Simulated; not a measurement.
## PtHS2: geometry relaxation (part 1 of 3)

System: PtHS2 (slab, 4 atoms in the cell).
Method: DFT PBE+D3(BJ), scalar-relativistic, plane waves, PAW, PAW set soft_1, spin-polarised.

The input holds or restrains some coordinates. Forces given for the steps count only the free coordinates.

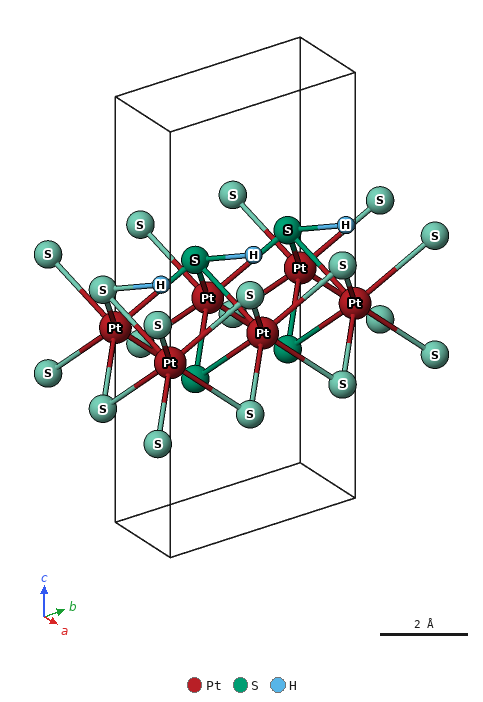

*The structure as given in the input (ball-and-stick view of the 1 × 2 repeat of the cell, with the vacuum cut short, seen slightly off an axis; neighbours outside the cell are drawn fainter). An atom can appear more than once, as a periodic image.*

## The input
```yaml
crystal:
  lattice:
    - [3.4284635896, 0.0, 0.0]
    - [-1.7142317948, 2.9691365645, 0.0]
    - [0.0, 0.0, 18.33450299]
  atoms:
    - { symbol: Pt, position: [0.0, 0.0, 0.2954675945] }
    - { symbol: S, position: [0.3333333333, 0.6666666667, 0.3727672898] }
    - { symbol: S, position: [0.3333333333, 0.6666666667, 0.2181678992] }
    - { symbol: H, position: [0.8333333333, 1.0, 0.3893809355], spin: 1.0 }
basis:
  ecutwfc: 420
kpoints:
  mp_grid: { grid: [9, 9, 1] }
hamiltonian:
  xc: pbe
  pseudopotentials: { kind: paw, paw: { folder: soft_1 } }
  dispersion: d3bj
scf:
  occupations: { method: gaussian, width: 0.1 }
output:
  forces: true
  eigenvalues: true
  populations: true
  write_density: true
  write_potential: true
  elf: true
  volumetric_format: npy
magnetization:
  spin_polarized: true
relax:
  adjacent_minimum: "off"
  f_tol: 0.025
  max_steps: 16
  constraints: [{ sites: [0, 1, 2] }, { sites: [3], fix: xy }]
efield:
  axis: 3
  dipole_correction: true
  ramp_width: 0.04
```

Hardware: 1 thread of Arm Neoverse N1, 24 GiB of memory available, shared host.

Launched with:
```bash
dft run input.yaml --threads 1 --pin off --max-ram 3072MiB --backend cpu --events-out ev --progress --plain --runs-dir out
```

## Log
```
Engine: dft, aarch64-unknown-linux-gnu
Pseudopotentials: kind: paw
Pseudopotential: Pt, paw, valence charge 18, recommended cutoff 420 eV (normal), [file]
Pseudopotential: S, paw, valence charge 6, recommended cutoff 420 eV (normal), [file]
Pseudopotential: H, paw, valence charge 1, recommended cutoff 420 eV (normal), [file]
Functional definition: PBE
  parameter kappa = 0.804
  parameter beta = 0.06672455060314922
  exchange = pbe_x(kappa = kappa, mu = beta*pi^2/3)
  correlation = pbe_c(beta = beta)
Crystal: 4 atoms, lattice volume = 186.637 Å³
Basis set: ecut = 420 eV, 3637 PW (Γ), exchange–correlation on 48×48×250 points (8 copies of the dense FFT grid, shifted against one another)
Bands: 20, of which v1, the nominal top of the filled ones, is band 16 counted from 1 (15 counted from 0)
Symmetry: 1 space group operations
k-points: 41 of 81 (time reversal used)
Non-local potential: Pt, projectors of the file, l = 0: 3, l = 1: 2, l = 2: 2, l = 3: 1
Non-local potential: S, projectors of the file, l = 0: 2, l = 1: 2, l = 2: 1
Non-local potential: H, projectors of the file, l = 0: 2, l = 1: 1
PAW form: soft (Blöchl's): semilocal exchange-correlation on the pseudo side does not see the compensation charge
PAW one-centre angular grid: Pt, 590 points (default); XC on 64 Gauss nodes
PAW one-centre angular grid: S, 110 points (default); XC on 64 Gauss nodes
PAW one-centre angular grid: H, 110 points (default); XC on 64 Gauss nodes
Initial density: superposition of atomic densities (neutral atoms: chi_scale 0, normalization atom)
Starting moments: Σ|m| = 1 μB on 1 of 4 sites
Initial wavefunctions: pseudopotential atomic-orbital guess
Functional: x = pbe(κ = 0.804, μ = 0.2195149727645171), c = pbe(β = 0.06672455060314922)
SCF iter   1: F=—  HF=-14343.924906 eV  |F-HF|=—  |Δ(HF+E_count)|=         —  Δρ=2.64e-2 (↑2.39e-2 ↓2.64e-2)  dr2=5.20e0  dr2_m=2.08e-1  M=0.215 μB ∫|m|=0.349 μB  β_m=0.30  ethr=3.10e-3  p=-0.000 e·Å  D=-6.42e-6 V/Å  ΔV_dip=0.00 eV  dr2_dipole=4.31e-2  V_vac-E_F(+/−)=4.72/4.72 eV  ⟨swp⟩=9.6  Hψ=11567  notcnv=0
efield: sawtooth ramp at fractional position 0.7838 (placed from the atoms, in the widest stretch of the axis that holds none; the zero of the levels goes with the place), width 0.0400; the density the first Hamiltonian is built on has a dipole p = -0.000 e·Å; the dipole correction subtracts the counter field D = -6.42e-6 V/Å, which shifts the + side's vacuum level by +0.00 eV against the − side's; the planar-averaged density in the ramp window peaks in size at 4.5e-6 e/Å³
preconditioner: auto → LDOS  [metal: Δε(μ)=0.014 eV  Ē_g=9.203 eV  σ=0.100 eV  W_gap=0.08  n_scr=10 (ndim 8)  ℏωp=13.0 eV  f_vac=0.646  D(μ)=2.14/eV (n_scr^D=8)]
spin=Collinear: LDOS preconditioning applied to the charge; magnetization (m = ρ↑ − ρ↓) channel mixes plain (no charge-response kernel on spin).
SCF iter   2: F=—  HF=-14343.776390 eV  |F-HF|=—  |Δ(HF+E_count)|=   1.49e-1  Δρ=1.96e-2 (↑1.72e-2 ↓1.96e-2)  dr2=2.83e0  dr2_m=1.38e-1  M=0.159 μB ∫|m|=0.272 μB  β_m=0.30  ethr=3.10e-3  p=0.010 e·Å  D=9.89e-3 V/Å  ΔV_dip=-0.18 eV  dr2_dipole=1.74e-2  V_vac-E_F(+/−)=4.66/4.84 eV  ⟨swp⟩=2.5  Hψ=3064  notcnv=0  defer=8  κ⁻¹=1.0e0(r=1)
SCF iter   3: F=—  HF=-14343.493577 eV  |F-HF|=—  |Δ(HF+E_count)|=   2.83e-1  Δρ=8.78e-3 (↑8.35e-3 ↓8.78e-3)  dr2=1.52e-1  dr2_m=8.90e-2  M=0.133 μB ∫|m|=0.217 μB  β_m=0.30  ethr=3.10e-3  p=0.034 e·Å  D=3.26e-2 V/Å  ΔV_dip=-0.60 eV  dr2_dipole=1.30e-4  V_vac-E_F(+/−)=4.53/5.13 eV  ⟨swp⟩=2.8  Hψ=3042  notcnv=0  defer=8  κ⁻¹=6.5e-3(r=2)
SCF iter   4: F=—  HF=-14343.540678 eV  |F-HF|=—  |Δ(HF+E_count)|=   4.71e-2  Δρ=6.41e-3 (↑5.90e-3 ↓6.41e-3)  dr2=3.36e-2  dr2_m=5.62e-2  M=0.102 μB ∫|m|=0.172 μB  β_m=0.30  ethr=4.91e-4  p=0.036 e·Å  D=3.49e-2 V/Å  ΔV_dip=-0.64 eV  dr2_dipole=3.13e-5  V_vac-E_F(+/−)=4.60/5.24 eV  ⟨swp⟩=2.6  Hψ=3541  notcnv=0  defer=4  κ⁻¹=4.7e-3(r=3)
SCF iter   5: F=—  HF=-14343.583660 eV  |F-HF|=—  |Δ(HF+E_count)|=   4.30e-2  Δρ=4.82e-3 (↑4.50e-3 ↓4.82e-3)  dr2=6.77e-3  dr2_m=3.52e-2  M=0.080 μB ∫|m|=0.138 μB  β_m=0.30  ethr=1.08e-4  p=0.038 e·Å  D=3.71e-2 V/Å  ΔV_dip=-0.68 eV  dr2_dipole=2.77e-4  V_vac-E_F(+/−)=4.63/5.31 eV  ⟨swp⟩=2.4  Hψ=2846  notcnv=0  defer=4  κ⁻¹=5.1e-4(r=4)
SCF iter   6: F=—  HF=-14343.611226 eV  |F-HF|=—  |Δ(HF+E_count)|=   2.76e-2  Δρ=3.70e-3 (↑3.49e-3 ↓3.70e-3)  dr2=1.37e-3  dr2_m=2.19e-2  M=0.063 μB ∫|m|=0.112 μB  β_m=0.30  ethr=2.18e-5  p=0.039 e·Å  D=3.75e-2 V/Å  ΔV_dip=-0.69 eV  dr2_dipole=1.91e-4  V_vac-E_F(+/−)=4.66/5.34 eV  ⟨swp⟩=2.1  Hψ=2821  notcnv=0  defer=4  κ⁻¹=3.2e-5(r=5)
SCF iter   7: F=—  HF=-14343.627409 eV  |F-HF|=—  |Δ(HF+E_count)|=   1.62e-2  Δρ=2.91e-3 (↑2.72e-3 ↓2.91e-3)  dr2=2.54e-4  dr2_m=1.35e-2  M=0.050 μB ∫|m|=0.091 μB  β_m=0.41  ethr=4.41e-6  p=0.038 e·Å  D=3.66e-2 V/Å  ΔV_dip=-0.67 eV  dr2_dipole=1.17e-5  V_vac-E_F(+/−)=4.68/5.35 eV  ⟨swp⟩=2.3  Hψ=2829  notcnv=0  defer=4
Mixer restart at iter 7: flushing history
spin-set hold released at iteration 7 (site moments contracting): the magnetisation degrees of freedom join the quasi-Newton model from the next iteration; the mixer history was flushed
SCF iter   8: F=—  HF=-14343.639802 eV  |F-HF|=—  |Δ(HF+E_count)|=   1.24e-2  Δρ=2.11e-3 (↑1.90e-3 ↓2.11e-3)  dr2=2.31e-4  dr2_m=6.85e-3  M=0.037 μB ∫|m|=0.069 μB  β_m=0.65  ethr=8.19e-7  p=0.038 e·Å  D=3.66e-2 V/Å  ΔV_dip=-0.67 eV  dr2_dipole=1.60e-5  V_vac-E_F(+/−)=4.68/5.36 eV  ⟨swp⟩=3.3  Hψ=3347  notcnv=0  defer=4
density mixer auto → msr1: a metal under ldos (density of states about μ 1.19 of a free-electron gas's, 10 screened modes)
SCF iter   9: F=—  HF=-14343.652680 eV  |F-HF|=—  |Δ(HF+E_count)|=   1.29e-2  Δρ=2.09e-4 (↑2.09e-4 ↓1.85e-4)  dr2=7.39e-6  dr2_m=6.42e-5  M=0.005 μB ∫|m|=0.011 μB  β_m=0.82  ethr=7.44e-7  p=0.037 e·Å  D=3.63e-2 V/Å  ΔV_dip=-0.66 eV  dr2_dipole=6.78e-8  V_vac-E_F(+/−)=4.70/5.36 eV  ⟨swp⟩=4.2  Hψ=4347  notcnv=0  defer=4
SCF iter  10: F=—  HF=-14343.652824 eV  |F-HF|=—  |Δ(HF+E_count)|=   1.44e-4  Δρ=8.12e-5 (↑5.78e-5 ↓8.12e-5)  dr2=8.51e-6  dr2_m=7.33e-6  M=0.003 μB ∫|m|=0.005 μB  β_m=0.87  ethr=2.38e-8  p=0.038 e·Å  D=3.64e-2 V/Å  ΔV_dip=-0.67 eV  dr2_dipole=3.47e-7  V_vac-E_F(+/−)=4.69/5.36 eV  ⟨swp⟩=20.8  Hψ=19593  notcnv=0
SCF iter  11: F=—  HF=-14343.652836 eV  |F-HF|=—  |Δ(HF+E_count)|=   1.19e-5  Δρ=2.35e-5 (↑2.35e-5 ↓2.18e-5)  dr2=1.78e-6  dr2_m=5.58e-7  M=0.001 μB ∫|m|=0.002 μB  β_m=0.80  ethr=2.38e-8  p=0.037 e·Å  D=3.63e-2 V/Å  ΔV_dip=-0.67 eV  dr2_dipole=1.40e-8  V_vac-E_F(+/−)=4.69/5.36 eV  ⟨swp⟩=16.6  Hψ=16475  notcnv=0
SCF iter  12: F=—  HF=-14343.652836 eV  |F-HF|=—  |Δ(HF+E_count)|=   2.86e-7  Δρ=1.03e-5 (↑1.03e-5 ↓1.02e-5)  dr2=1.62e-7  dr2_m=1.62e-7  M=0.001 μB ∫|m|=0.001 μB  β_m=0.90  ethr=5.73e-9  p=0.037 e·Å  D=3.63e-2 V/Å  ΔV_dip=-0.67 eV  dr2_dipole=6.30e-9  V_vac-E_F(+/−)=4.69/5.36 eV  ⟨swp⟩=14.2  Hψ=15193  notcnv=0
SCF iter  13: F=—  HF=-14343.652836 eV  |F-HF|=—  |Δ(HF+E_count)|=   2.56e-7  Δρ=4.50e-6 (↑4.22e-6 ↓4.50e-6)  dr2=3.95e-8  dr2_m=2.37e-8  M=0.000 μB ∫|m|=0.000 μB  β_m=0.89  ethr=5.23e-10  p=0.037 e·Å  D=3.63e-2 V/Å  ΔV_dip=-0.67 eV  dr2_dipole=1.03e-12  V_vac-E_F(+/−)=4.69/5.36 eV  ⟨swp⟩=12.7  Hψ=13734  notcnv=0
SCF iter  14: F=-14343.652836 eV  HF=-14343.652836 eV  |F-HF|=2.32e-9  |Δ(HF+E_count)|=   3.49e-8  Δρ=1.41e-6 (↑1.41e-6 ↓1.41e-6)  dr2=3.64e-9  dr2_m=2.74e-9  M=0.000 μB ∫|m|=0.000 μB  ethr=1.27e-10  p=0.037 e·Å  D=3.63e-2 V/Å  ΔV_dip=-0.67 eV  dr2_dipole=6.02e-11  V_vac-E_F(+/−)=4.69/5.36 eV  ⟨swp⟩=11.5  Hψ=12678  notcnv=0
WARN: the starting moments were not kept: the SCF closed with an absolute magnetisation of 1.4e-4 μB, where they sum to 1 μB in size (1 site). That is at most 0.1 of that sum. Measured as dr2_m measures the in/out step, that magnetisation stands 2.8e-9 eV from none, at or under the dr2_threshold of 1.6e-5 eV: it is no larger than a step whose dr2_m would equal this threshold. The system may hold no moment; this SCF shows only that its start led to no more than that. To try another start: raise the starting moments (crystal.atoms[].spin, magnetization.per_species, magnetization.initial_magnetization, or on a non-collinear deck that types none of these the spinor_matrix: blocks that start its atoms; where the total moment is fixed, keep their sum and leave initial_magnetization as it is; typed ones take the place of any that the run laid by itself, positive ones on a crystal's lanthanoids without a Hubbard term where scf.initial_density.shell_occupations: [] is typed) or, if the notice of its spin-set hold's release reads "site moments contracting" or "site moments show no strong build", lengthen the hold (scf.mixing.spin_hold: { on: { confirm: 4 } }). Each may lead to a state that holds a moment. A second SCF, from the converged charge density, with the starting moments and any scf.initial_density.shell_occupations laid on it anew, would have followed, and was not run: the deck does not ask for one (magnetization.retry_lost_moments is false, the default). To let it run, set magnetization.retry_lost_moments: true and run the deck again, where that key's refused combinations let it; where memory then withholds it, that run's warning says so.
SCF 1 converged in 14 iterations: F = -14343.652836 eV  dr2 = 3.64e-9
  greatest PAW one-centre occupation: 1.000 electrons in one spin orbital (limit 2), on the Pt atom at site 0 (counted from 0), in its partial waves of l = 0
relax step   1: F+E_penalty+E_count = -14343.65283625 eV  Δ(F+E_penalty+E_count) = +0.000e0 eV  max|allowed force component| = 4.184e-1 eV/Å  Δτ_max = 0.0000 Å  (14 SCF iters, dr2 threshold 1.56e-5 eV, accepted)
Initial density: handed on by an earlier stage of this run
Starting moments: Σ|m| = 1 μB on 1 of 4 sites; this step starts from the density that it was given
Initial wavefunctions: those handed on with the density
iter 1 solved again at ethr=8.84e-6 eV; its pass at ethr=3.10e-3 eV (dr2=2.74e-3 eV) is discarded
```
